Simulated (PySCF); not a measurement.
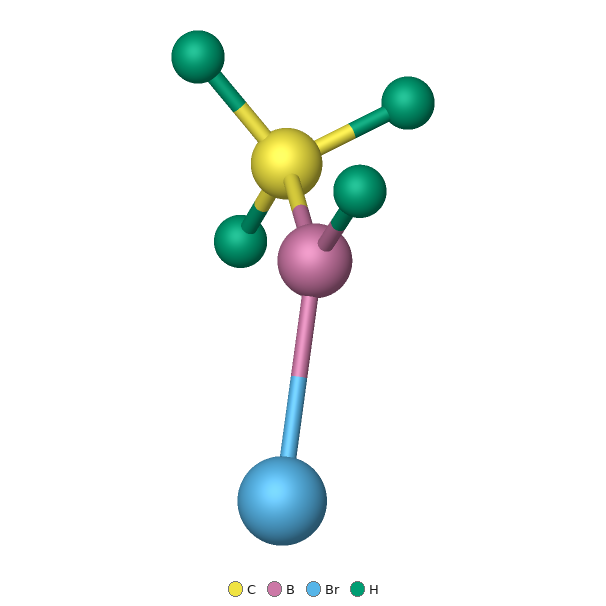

The picture comes from a calculation with PySCF.

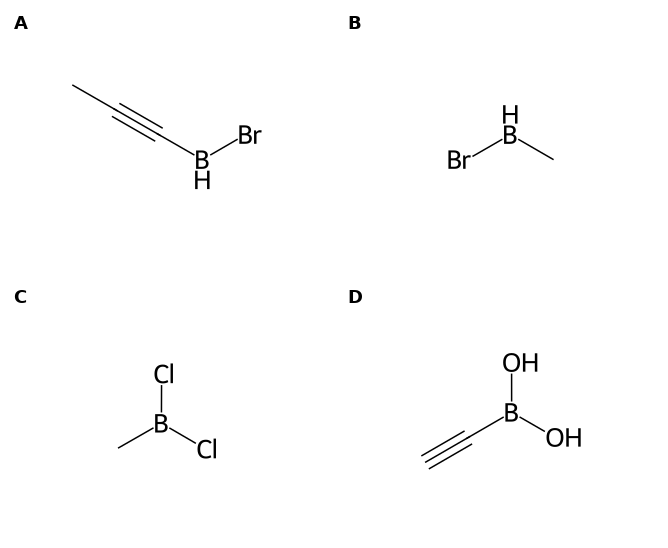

Question: The first picture shows one of the molecules drawn in the second. Which?

Answer: B, `CBBr`.

Cost: 4 timed runs behind this (inputs of 7 to 9 atoms) took 9.6 to 26 s of wall time each, on one thread of Arm Neoverse V1. The hosts were shared with other jobs, which can slow a run.
